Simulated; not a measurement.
**Single-point calculation of CeMg2Si2 (part 1 of 2)**

CeMg2Si2 (5 atoms in the cell), computed with DFT, PBE, plane waves, PAW, Ueff = 8 eV on Ce f.

The structure is a deliberately distorted cell. The run did not end well. Figures and captions count atoms from 1; the log counts them from 0 in places.

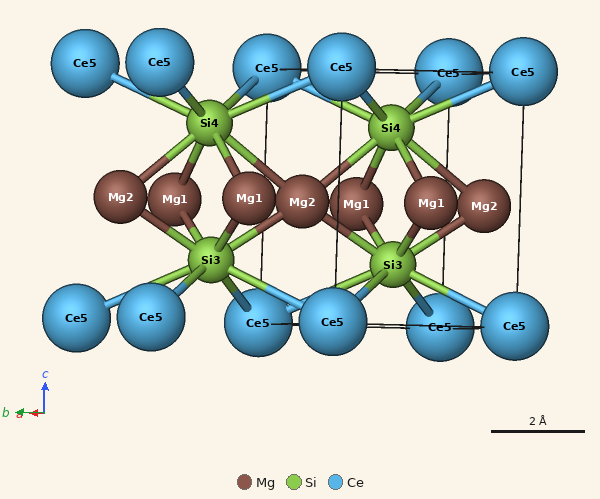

**Figure 1.** The structure (ball-and-stick view of the cell of the calculation, repeated 1 × 2 × 1, seen at an oblique angle; atoms are numbered from 1 in the order of the input).

**The input**
```yaml
crystal:
  lattice:
    - [4.24537, -0.006543, 0.10643]
    - [-0.006543, 4.275983, -0.076706]
    - [0.144369, -0.104049, 5.544029]
  atoms:
    - { symbol: Mg, position: [0.954032, 0.509468, 0.481135] }
    - { symbol: Mg, position: [0.484414, 0.999502, 0.480162] }
    - { symbol: Si, position: [0.503405, 0.481918, 0.242162] }
    - { symbol: Si, position: [0.475006, 0.527776, 0.778879] }
    - { symbol: Ce, position: [0.014656, 0.001154, 0.006549] }
kpoints:
  mp_grid: { grid: [5, 5, 4], shift: [0.0, 0.5, 0.5] }
magnetization:
  spin_polarized: true
scf:
  occupations: { method: cold, width: 0.0393 }
hamiltonian:
  pseudopotentials: { kind: paw }
  xc: pbe
  hubbard: { sites: [{ species: Ce, l: f, u_eff: 8.0 }], double_counting: amf }
basis:
  ecutwfc: 420
output:
  forces: true
  stress: true
  eigenvalues: true
```

Command:
```bash
dft run input.yaml --threads 1 --pin off --max-ram 2560MiB --backend cpu --events-out ev --progress --plain --runs-dir out
```

**Log**
```
Mg: projections on atomic orbitals take those of the free atom [He] 2s2 2p6 3s2, of charge +0.00 (hamiltonian.pseudopotentials.projection_atoms); the dataset's partial waves leave at most 2.0e-8 of an orbital's norm unspanned inside its sphere
Si: projections on atomic orbitals take those of the free atom [Ne] 3s2 3p2, of charge +0.00 (hamiltonian.pseudopotentials.projection_atoms); the dataset's partial waves leave at most 6.1e-8 of an orbital's norm unspanned inside its sphere
Ce: projections on atomic orbitals take those of the free atom [Kr 4d10] 4f1 5s2 5p6 5d1 6s2, of charge +0.00 (hamiltonian.pseudopotentials.projection_atoms); the dataset's partial waves leave at most 1.4e-5 of an orbital's norm unspanned inside its sphere
band count auto-derived: 30, from the close of a first SCF at 26 (N_el = 40.0; filled up to band 20; 25 by the electrons, moments and atoms)
Engine: dft, aarch64-unknown-linux-gnu
Pseudopotentials: kind: paw
Pseudopotential: Mg, paw, valence charge 10, recommended cutoff 420 eV (normal), Mg.paw
Pseudopotential: Si, paw, valence charge 4, recommended cutoff 420 eV (normal), Si.paw
Pseudopotential: Ce, paw, valence charge 12, recommended cutoff 420 eV (normal), Ce.paw
Functional definition: PBE
  parameter kappa = 0.804
  parameter beta = 0.06672455060314922
  exchange = pbe_x(kappa = kappa, mu = beta*pi^2/3)
  correlation = pbe_c(beta = beta)
Crystal: 5 atoms, lattice volume = 100.542 Å³
Basis set: ecut = 420 eV, 1957 PW (Γ), exchange–correlation on 60×60×80 points (8 copies of the dense FFT grid, shifted against one another)
Bands: 26, of which v1, the nominal top of the filled ones, is band 20 counted from 1 (19 counted from 0)
Symmetry: 1 space group operations
Space group: P1 (ITA 1), of the structure as read, at distance tolerance 4.6e-5 Å
k-points: 50 of 100 (time reversal used)
Non-local potential: Mg, projectors of the file, l = 0: 3, l = 1: 2, l = 2: 1
Non-local potential: Si, projectors of the file, l = 0: 2, l = 1: 2, l = 2: 2
Non-local potential: Ce, projectors of the file, l = 0: 3, l = 1: 2, l = 2: 2, l = 3: 3
PAW form: soft (Blöchl's): semilocal exchange-correlation on the pseudo side does not see the compensation charge
PAW one-centre angular grid: Mg, 110 points (default); XC on 64 Gauss nodes
PAW one-centre angular grid: Si, 110 points (default); XC on 64 Gauss nodes
PAW one-centre angular grid: Ce, 590 points (default); XC on 64 Gauss nodes
Initial density: superposition of atomic densities (chi_scale 0.1, normalization cell, long waves kept (reshape's long-wave potential 0.00 eV rms))
Initial wavefunctions: pseudopotential atomic-orbital guess
Functional: x = pbe(κ = 0.804, μ = 0.2195149727645171), c = pbe(β = 0.06672455060314922)
SCF iter   1: F=—  HF=-11700.286526 eV  |F-HF|=—  |Δ(HF+E_count)|=         —  Δρ=6.83e-2 (↑6.83e-2 ↓6.83e-2)  dr2=1.61e1  dr2_m=0.00e0  M=0.000 μB ∫|m|=0.000 μB  β_m=0.30  ethr=3.10e-3  ⟨swp⟩=7.2  Hψ=6859  notcnv=0
preconditioner: auto → Kerker (q_TF=auto, 2.340 Å⁻¹)  [metal: Δε(μ)=0.012 eV  Ē_g=6.414 eV  σ=0.039 eV  W_gap=0.19  n_scr=22 (ndim 8)  ℏωp=14.8 eV  f_vac=0.001  D(μ)=2.04/eV (n_scr^D=14)]
spin=Collinear: Kerker preconditioning applied to the charge; magnetization (m = ρ↑ − ρ↓) channel mixes plain (no charge-response kernel on spin).
SCF iter   2: F=—  HF=-11696.703148 eV  |F-HF|=—  |Δ(HF+E_count)|=    3.58e0  S|Δr|=    0.00e0  Δρ=4.43e-2 (↑4.43e-2 ↓4.43e-2)  dr2=5.98e0  dr2_m=0.00e0  M=0.000 μB ∫|m|=0.000 μB  β_m=0.51  ethr=3.10e-3  ⟨swp⟩=9.8  Hψ=4693  notcnv=0  defer=79
SCF iter   3: F=—  HF=-11706.855901 eV  |F-HF|=—  |Δ(HF+E_count)|=    1.02e1  S|Δr|=    0.00e0  Δρ=2.98e-1 (↑2.98e-1 ↓2.98e-1)  dr2=4.51e2  dr2_m=0.00e0  M=0.000 μB ∫|m|=0.000 μB  β_m=0.31  ethr=3.10e-3  ⟨swp⟩=7.2  Hψ=5161  notcnv=1  defer=82  recentre
SCF iter   4: F=—  HF=-11706.522734 eV  |F-HF|=—  |Δ(HF+E_count)|=   3.33e-1  S|Δr|=    0.00e0  Δρ=2.95e-1 (↑2.95e-1 ↓2.95e-1)  dr2=4.43e2  dr2_m=0.00e0  M=0.000 μB ∫|m|=0.000 μB  β_m=0.19  ethr=3.10e-3  ⟨swp⟩=5.7  Hψ=2319  notcnv=0  defer=7
SCF iter   5: F=—  HF=-11690.449145 eV  |F-HF|=—  |Δ(HF+E_count)|=    3.90e1  S|Δr|=    6.38e1  Δρ=2.19e-1 (↑2.19e-1 ↓5.21e-2)  dr2=4.50e1  dr2_m=1.57e1  M=7.053 μB ∫|m|=7.053 μB  ethr=3.10e-3  ⟨swp⟩=7.6  Hψ=5026  notcnv=0  defer=17
Mixer restart at iter 5: flushing history
SCF iter   6: F=—  HF=-11695.015692 eV  |F-HF|=—  |Δ(HF+E_count)|=         —  Δρ=9.12e-2 (↑4.05e-2 ↓9.12e-2)  dr2=1.72e1  dr2_m=1.40e0  M=3.657 μB ∫|m|=3.672 μB  β_m=0.19  ethr=3.10e-3  ⟨swp⟩=5.5  Hψ=8201  notcnv=0  defer=49
SCF iter   7: F=—  HF=-11695.267143 eV  |F-HF|=—  |Δ(HF+E_count)|=   2.51e-1  S|Δr|=    0.00e0  Δρ=1.29e-1 (↑1.29e-1 ↓7.74e-2)  dr2=3.75e0  dr2_m=9.70e0  M=1.351 μB ∫|m|=1.382 μB  β_m=0.20  ethr=3.10e-3  ⟨swp⟩=5.3  Hψ=6918  notcnv=0  defer=151
SCF iter   8: F=—  HF=-11695.521763 eV  |F-HF|=—  |Δ(HF+E_count)|=   2.55e-1  S|Δr|=    0.00e0  Δρ=6.34e-2 (↑5.46e-2 ↓6.34e-2)  dr2=6.12e-1  dr2_m=3.05e0  M=1.943 μB ∫|m|=2.002 μB  β_m=0.08  ethr=3.10e-3  ⟨swp⟩=4.4  Hψ=5018  notcnv=0  defer=158
SCF iter   9: F=—  HF=-11696.497833 eV  |F-HF|=—  |Δ(HF+E_count)|=   9.76e-1  S|Δr|=    0.00e0  Δρ=4.73e-2 (↑3.19e-2 ↓4.73e-2)  dr2=7.92e-1  dr2_m=1.32e0  M=1.896 μB ∫|m|=1.962 μB  β_m=0.16  ethr=1.53e-3  ⟨swp⟩=5.4  Hψ=5120  notcnv=0  defer=137
SCF iter  10: F=—  HF=-11698.053953 eV  |F-HF|=—  |Δ(HF+E_count)|=    1.56e0  S|Δr|=    0.00e0  Δρ=3.37e-2 (↑3.37e-2 ↓2.71e-2)  dr2=8.07e-2  dr2_m=8.36e-1  M=1.291 μB ∫|m|=1.372 μB  β_m=0.41  ethr=1.53e-3  ⟨swp⟩=5.4  Hψ=6025  notcnv=0  defer=144
SCF iter  11: F=—  HF=-11698.426725 eV  |F-HF|=—  |Δ(HF+E_count)|=   3.73e-1  S|Δr|=    0.00e0  Δρ=7.85e-3 (↑7.85e-3 ↓5.24e-3)  dr2=4.94e-2  dr2_m=2.52e-2  M=0.853 μB ∫|m|=1.124 μB  β_m=0.40  ethr=2.02e-4  ⟨swp⟩=5.9  Hψ=6591  notcnv=0  defer=163
SCF iter  12: F=—  HF=-11698.669825 eV  |F-HF|=—  |Δ(HF+E_count)|=   2.43e-1  S|Δr|=    0.00e0  Δρ=5.38e-3 (↑5.38e-3 ↓1.78e-3)  dr2=2.79e-2  dr2_m=5.94e-3  M=0.860 μB ∫|m|=1.133 μB  β_m=0.70  ethr=1.23e-4  ⟨swp⟩=4.2  Hψ=4825  notcnv=0  defer=147
SCF iter  13: F=—  HF=-11698.645951 eV  |F-HF|=—  |Δ(HF+E_count)|=   2.39e-2  S|Δr|=    0.00e0  Δρ=3.33e-3 (↑3.33e-3 ↓9.68e-4)  dr2=1.49e-2  dr2_m=2.15e-3  M=0.867 μB ∫|m|=1.143 μB  β_m=0.85  ethr=6.97e-5  ⟨swp⟩=5.3  Hψ=5822  notcnv=0  defer=155
SCF iter  14: F=—  HF=-11698.737009 eV  |F-HF|=—  |Δ(HF+E_count)|=   9.11e-2  S|Δr|=    0.00e0  Δρ=1.59e-3 (↑1.59e-3 ↓4.84e-4)  dr2=3.42e-3  dr2_m=4.28e-4  M=0.846 μB ∫|m|=1.137 μB  β_m=0.92  ethr=3.72e-5  ⟨swp⟩=4.3  Hψ=4788  notcnv=0  defer=148
SCF iter  15: F=—  HF=-11698.770335 eV  |F-HF|=—  |Δ(HF+E_count)|=   3.33e-2  S|Δr|=    0.00e0  Δρ=5.24e-4 (↑5.24e-4 ↓4.72e-4)  dr2=6.34e-4  dr2_m=7.20e-5  M=0.843 μB ∫|m|=1.114 μB  β_m=0.96  ethr=8.55e-6  ⟨swp⟩=4.7  Hψ=5457  notcnv=0  defer=160
SCF iter  16: F=—  HF=-11698.776440 eV  |F-HF|=—  |Δ(HF+E_count)|=   6.11e-3  S|Δr|=    0.00e0  Δρ=5.24e-4 (↑5.24e-4 ↓3.78e-4)  dr2=7.90e-4  dr2_m=4.15e-5  M=0.842 μB ∫|m|=1.105 μB  β_m=0.98  ethr=1.59e-6  ⟨swp⟩=3.0  Hψ=4792  notcnv=0  defer=137
SCF iter  17: F=—  HF=-11698.791305 eV  |F-HF|=—  |Δ(HF+E_count)|=   1.49e-2  S|Δr|=    0.00e0  Δρ=1.32e-3 (↑1.32e-3 ↓2.28e-4)  dr2=2.04e-3  dr2_m=4.53e-4  M=0.845 μB ∫|m|=1.083 μB  β_m=0.99  ethr=1.59e-6  ⟨swp⟩=4.6  Hψ=5784  notcnv=0  defer=143
SCF iter  18: F=—  HF=-11698.788741 eV  |F-HF|=—  |Δ(HF+E_count)|=   2.56e-3  S|Δr|=    0.00e0  Δρ=4.34e-4 (↑4.34e-4 ↓2.87e-4)  dr2=1.67e-4  dr2_m=6.50e-5  M=0.842 μB ∫|m|=1.101 μB  β_m=1.00  ethr=1.59e-6  ⟨swp⟩=3.9  Hψ=5029  notcnv=0  defer=141
SCF iter  19: F=—  HF=-11698.782011 eV  |F-HF|=—  |Δ(HF+E_count)|=   6.73e-3  S|Δr|=    0.00e0  Δρ=3.65e-4 (↑3.65e-4 ↓8.01e-5)  dr2=3.61e-5  dr2_m=3.75e-5  M=0.842 μB ∫|m|=1.108 μB  β_m=1.00  ethr=4.18e-7  ⟨swp⟩=3.4  Hψ=5111  notcnv=0  defer=137
SCF iter  20: F=—  HF=-11698.784088 eV  |F-HF|=—  |Δ(HF+E_count)|=   2.08e-3  S|Δr|=    0.00e0  Δρ=3.92e-4 (↑3.92e-4 ↓2.03e-4)  dr2=9.52e-5  dr2_m=4.80e-5  M=0.842 μB ∫|m|=1.106 μB  β_m=1.00  ethr=9.02e-8  ⟨swp⟩=2.7  Hψ=4792  notcnv=0  defer=137
SCF iter  21: F=—  HF=-11698.784083 eV  |F-HF|=—  |Δ(HF+E_count)|=   4.44e-6  S|Δr|=    0.00e0  Δρ=4.08e-4 (↑4.08e-4 ↓2.75e-4)  dr2=1.61e-4  dr2_m=5.65e-5  M=0.842 μB ∫|m|=1.105 μB  β_m=0.48  ethr=9.02e-8  ⟨swp⟩=2.1  Hψ=3765  notcnv=0  defer=138
SCF iter  22: F=—  HF=-11698.782672 eV  |F-HF|=—  |Δ(HF+E_count)|=   1.41e-3  S|Δr|=    0.00e0  Δρ=3.67e-4 (↑3.67e-4 ↓1.04e-4)  dr2=3.57e-5  dr2_m=4.01e-5  M=0.842 μB ∫|m|=1.107 μB  β_m=1.00  ethr=9.02e-8  ⟨swp⟩=2.9  Hψ=4700  notcnv=0  defer=135
SCF iter  23: F=—  HF=-11698.783976 eV  |F-HF|=—  |Δ(HF+E_count)|=   1.30e-3  S|Δr|=    0.00e0  Δρ=3.89e-4 (↑3.89e-4 ↓6.84e-5)  dr2=4.30e-5  dr2_m=4.15e-5  M=0.842 μB ∫|m|=1.107 μB  β_m=0.23  ethr=8.91e-8  ⟨swp⟩=2.5  Hψ=3790  notcnv=0  defer=135
SCF iter  24: F=—  HF=-11698.782818 eV  |F-HF|=—  |Δ(HF+E_count)|=   1.16e-3  S|Δr|=    0.00e0  Δρ=3.82e-4 (↑3.82e-4 ↓7.25e-5)  dr2=3.65e-5  dr2_m=4.24e-5  M=0.842 μB ∫|m|=1.107 μB  β_m=1.00  ethr=8.91e-8  ⟨swp⟩=2.5  Hψ=3749  notcnv=0  defer=135
SCF iter  25: F=—  HF=-11698.782266 eV  |F-HF|=—  |Δ(HF+E_count)|=   5.52e-4  S|Δr|=    0.00e0  Δρ=3.75e-4 (↑3.75e-4 ↓4.79e-5)  dr2=3.85e-5  dr2_m=3.82e-5  M=0.842 μB ∫|m|=1.109 μB  β_m=0.41  ethr=8.91e-8  ⟨swp⟩=2.2  Hψ=3552  notcnv=0  defer=135
SCF iter  26: F=—  HF=-11698.780097 eV  |F-HF|=—  |Δ(HF+E_count)|=   2.17e-3  S|Δr|=    0.00e0  Δρ=3.54e-4 (↑3.54e-4 ↓5.52e-5)  dr2=3.46e-5  dr2_m=3.45e-5  M=0.842 μB ∫|m|=1.110 μB  β_m=0.25  ethr=8.91e-8  ⟨swp⟩=2.6  Hψ=4050  notcnv=0  defer=135
SCF iter  27: F=—  HF=-11698.778307 eV  |F-HF|=—  |Δ(HF+E_count)|=   1.79e-3  S|Δr|=    0.00e0  Δρ=3.33e-4 (↑3.33e-4 ↓6.24e-5)  dr2=2.81e-5  dr2_m=3.17e-5  M=0.842 μB ∫|m|=1.111 μB  β_m=0.35  ethr=8.66e-8  ⟨swp⟩=2.6  Hψ=3971  notcnv=0  defer=135
SCF iter  28: F=—  HF=-11698.774696 eV  |F-HF|=—  |Δ(HF+E_count)|=   3.61e-3  S|Δr|=    0.00e0  Δρ=3.15e-4 (↑3.15e-4 ↓8.93e-5)  dr2=3.14e-5  dr2_m=3.05e-5  M=0.842 μB ∫|m|=1.113 μB  β_m=1.00  ethr=7.02e-8  ⟨swp⟩=3.5  Hψ=5055  notcnv=0  defer=137
SCF iter  29: F=—  HF=-11698.770201 eV  |F-HF|=—  |Δ(HF+E_count)|=   4.49e-3  S|Δr|=    0.00e0  Δρ=3.46e-4 (↑3.46e-4 ↓5.92e-5)  dr2=4.09e-5  dr2_m=3.36e-5  M=0.842 μB ∫|m|=1.116 μB  β_m=1.00  ethr=7.02e-8  ⟨swp⟩=4.0  Hψ=6116  notcnv=0  defer=137
SCF iter  30: F=—  HF=-11698.771255 eV  |F-HF|=—  |Δ(HF+E_count)|=   1.05e-3  S|Δr|=    0.00e0  Δρ=3.32e-4 (↑3.32e-4 ↓9.69e-5)  dr2=4.37e-5  dr2_m=3.31e-5  M=0.842 μB ∫|m|=1.116 μB  β_m=1.00  ethr=7.02e-8  ⟨swp⟩=2.5  Hψ=4162  notcnv=0  defer=135
SCF iter  31: F=—  HF=-11698.770296 eV  |F-HF|=—  |Δ(HF+E_count)|=   9.59e-4  S|Δr|=    0.00e0  Δρ=4.28e-4 (↑4.28e-4 ↓5.17e-5)  dr2=6.39e-5  dr2_m=4.86e-5  M=0.842 μB ∫|m|=1.116 μB  β_m=1.00  ethr=7.02e-8  ⟨swp⟩=2.7  Hψ=4600  notcnv=0  defer=135
SCF iter  32: F=—  HF=-11698.770210 eV  |F-HF|=—  |Δ(HF+E_count)|=   8.55e-5  S|Δr|=    0.00e0  Δρ=2.25e-4 (↑2.25e-4 ↓4.99e-5)  dr2=1.59e-5  dr2_m=1.48e-5  M=0.842 μB ∫|m|=1.116 μB  β_m=0.87  ethr=7.02e-8  ⟨swp⟩=2.9  Hψ=4815  notcnv=0  defer=135
SCF iter  33: F=—  HF=-11698.770149 eV  |F-HF|=—  |Δ(HF+E_count)|=   6.11e-5  S|Δr|=    0.00e0  Δρ=2.50e-4 (↑2.50e-4 ↓3.87e-5)  dr2=1.90e-5  dr2_m=1.77e-5  M=0.842 μB ∫|m|=1.115 μB  β_m=1.00  ethr=3.98e-8  ⟨swp⟩=3.0  Hψ=4448  notcnv=0  defer=136
SCF iter  34: F=—  HF=-11698.769039 eV  |F-HF|=—  |Δ(HF+E_count)|=   1.11e-3  S|Δr|=    0.00e0  Δρ=3.06e-4 (↑3.06e-4 ↓5.50e-5)  dr2=3.52e-5  dr2_m=2.44e-5  M=0.842 μB ∫|m|=1.117 μB  β_m=1.00  ethr=3.98e-8  ⟨swp⟩=3.0  Hψ=4574  notcnv=0  defer=135
SCF iter  35: F=—  HF=-11698.768342 eV  |F-HF|=—  |Δ(HF+E_count)|=   6.97e-4  S|Δr|=    0.00e0  Δρ=3.16e-4 (↑3.16e-4 ↓5.91e-5)  dr2=3.91e-5  dr2_m=2.56e-5  M=0.842 μB ∫|m|=1.118 μB  β_m=1.00  ethr=3.98e-8  ⟨swp⟩=2.7  Hψ=4182  notcnv=0  defer=132
SCF iter  36: F=—  HF=-11698.767687 eV  |F-HF|=—  |Δ(HF+E_count)|=   6.56e-4  S|Δr|=    0.00e0  Δρ=2.13e-4 (↑2.13e-4 ↓6.30e-5)  dr2=1.87e-5  dr2_m=1.30e-5  M=0.842 μB ∫|m|=1.119 μB  β_m=0.08  ethr=3.98e-8  ⟨swp⟩=3.0  Hψ=4669  notcnv=0  defer=132
SCF iter  37: F=—  HF=-11698.767439 eV  |F-HF|=—  |Δ(HF+E_count)|=   2.48e-4  S|Δr|=    0.00e0  Δρ=1.69e-4 (↑1.69e-4 ↓4.14e-5)  dr2=7.61e-6  dr2_m=8.73e-6  M=0.842 μB ∫|m|=1.119 μB  β_m=0.20  ethr=3.98e-8  ⟨swp⟩=2.7  Hψ=4241  notcnv=0  defer=138
SCF iter  38: F=—  HF=-11698.766623 eV  |F-HF|=—  |Δ(HF+E_count)|=   8.16e-4  S|Δr|=    0.00e0  Δρ=1.60e-4 (↑1.60e-4 ↓5.28e-5)  dr2=8.30e-6  dr2_m=8.60e-6  M=0.842 μB ∫|m|=1.121 μB  β_m=0.74  ethr=1.90e-8  ⟨swp⟩=3.3  Hψ=4765  notcnv=0  defer=133
SCF iter  39: F=—  HF=-11698.764343 eV  |F-HF|=—  |Δ(HF+E_count)|=   2.28e-3  S|Δr|=    0.00e0  Δρ=2.16e-4 (↑2.16e-4 ↓4.67e-5)  dr2=1.93e-5  dr2_m=1.27e-5  M=0.842 μB ∫|m|=1.123 μB  β_m=1.00  ethr=1.90e-8  ⟨swp⟩=4.4  Hψ=7471  notcnv=0  defer=135
SCF iter  40: F=—  HF=-11698.763639 eV  |F-HF|=—  |Δ(HF+E_count)|=   7.04e-4  S|Δr|=    0.00e0  Δρ=2.88e-4 (↑2.88e-4 ↓6.44e-5)  dr2=3.68e-5  dr2_m=2.09e-5  M=0.842 μB ∫|m|=1.124 μB  β_m=1.00  ethr=1.90e-8  ⟨swp⟩=4.1  Hψ=6213  notcnv=0  defer=132
SCF iter  41: F=—  HF=-11698.764016 eV  |F-HF|=—  |Δ(HF+E_count)|=   3.76e-4  S|Δr|=    0.00e0  Δρ=3.04e-4 (↑3.04e-4 ↓8.39e-5)  dr2=4.45e-5  dr2_m=2.32e-5  M=0.842 μB ∫|m|=1.124 μB  β_m=1.00  ethr=1.90e-8  ⟨swp⟩=3.6  Hψ=4953  notcnv=0  defer=133
SCF iter  42: F=—  HF=-11698.763671 eV  |F-HF|=—  |Δ(HF+E_count)|=   3.45e-4  S|Δr|=    0.00e0  Δρ=2.82e-4 (↑2.82e-4 ↓9.08e-5)  dr2=4.16e-5  dr2_m=2.03e-5  M=0.842 μB ∫|m|=1.124 μB  β_m=0.08  ethr=1.90e-8  ⟨swp⟩=3.7  Hψ=5084  notcnv=0  defer=134
SCF iter  43: F=—  HF=-11698.763851 eV  |F-HF|=—  |Δ(HF+E_count)|=   1.81e-4  S|Δr|=    0.00e0  Δρ=2.71e-4 (↑2.71e-4 ↓9.36e-5)  dr2=4.00e-5  dr2_m=2.02e-5  M=0.842 μB ∫|m|=1.124 μB  β_m=0.77  ethr=1.90e-8  ⟨swp⟩=2.8  Hψ=4915  notcnv=0  defer=133
SCF iter  44: F=—  HF=-11698.765830 eV  |F-HF|=—  |Δ(HF+E_count)|=   1.98e-3  S|Δr|=    0.00e0  Δρ=2.55e-4 (↑2.55e-4 ↓9.15e-5)  dr2=3.55e-5  dr2_m=1.74e-5  M=0.842 μB ∫|m|=1.121 μB  β_m=1.00  ethr=1.90e-8  ⟨swp⟩=4.3  Hψ=7356  notcnv=0  defer=134
SCF iter  45: F=—  HF=-11698.765537 eV  |F-HF|=—  |Δ(HF+E_count)|=   2.93e-4  S|Δr|=    0.00e0  Δρ=4.10e-4 (↑4.10e-4 ↓2.00e-4)  dr2=1.24e-4  dr2_m=4.46e-5  M=0.842 μB ∫|m|=1.121 μB  β_m=0.60  ethr=1.90e-8  ⟨swp⟩=3.0  Hψ=4735  notcnv=0  defer=139  recentre
SCF iter  46: F=—  HF=-11698.764609 eV  |F-HF|=—  |Δ(HF+E_count)|=   9.28e-4  S|Δr|=    0.00e0  Δρ=1.97e-4 (↑1.97e-4 ↓8.21e-5)  dr2=2.24e-5  dr2_m=1.07e-5  M=0.842 μB ∫|m|=1.122 μB  β_m=1.00  ethr=1.90e-8  ⟨swp⟩=4.3  Hψ=6461  notcnv=0  defer=135
SCF iter  47: F=—  HF=-11698.764533 eV  |F-HF|=—  |Δ(HF+E_count)|=   7.52e-5  S|Δr|=    0.00e0  Δρ=1.34e-4 (↑1.34e-4 ↓2.65e-5)  dr2=6.71e-6  dr2_m=5.01e-6  M=0.842 μB ∫|m|=1.123 μB  β_m=1.00  ethr=1.90e-8  ⟨swp⟩=3.4  Hψ=4969  notcnv=0  defer=137
SCF iter  48: F=—  HF=-11698.764832 eV  |F-HF|=—  |Δ(HF+E_count)|=   2.99e-4  S|Δr|=    0.00e0  Δρ=1.23e-4 (↑1.23e-4 ↓2.13e-5)  dr2=5.51e-6  dr2_m=4.13e-6  M=0.842 μB ∫|m|=1.122 μB  β_m=0.37  ethr=1.68e-8  ⟨swp⟩=3.0  Hψ=4331  notcnv=0  defer=132
SCF iter  49: F=—  HF=-11698.765312 eV  |F-HF|=—  |Δ(HF+E_count)|=   4.80e-4  S|Δr|=    0.00e0  Δρ=1.20e-4 (↑1.20e-4 ↓2.99e-5)  dr2=5.83e-6  dr2_m=4.10e-6  M=0.842 μB ∫|m|=1.122 μB  β_m=0.56  ethr=1.38e-8  ⟨swp⟩=3.9  Hψ=5220  notcnv=0  defer=132
SCF iter  50: F=—  HF=-11698.764467 eV  |F-HF|=—  |Δ(HF+E_count)|=   8.45e-4  S|Δr|=    0.00e0  Δρ=9.96e-5 (↑9.96e-5 ↓1.98e-5)  dr2=3.37e-6  dr2_m=2.88e-6  M=0.842 μB ∫|m|=1.123 μB  β_m=1.00  ethr=1.38e-8  ⟨swp⟩=3.9  Hψ=6138  notcnv=0  defer=133
```

Cost: the run behind this (5 atoms in its input) was stopped at its time limit after 5.3 min of wall time on one thread of Arm Neoverse V2. The host was shared, and the program was a development build.
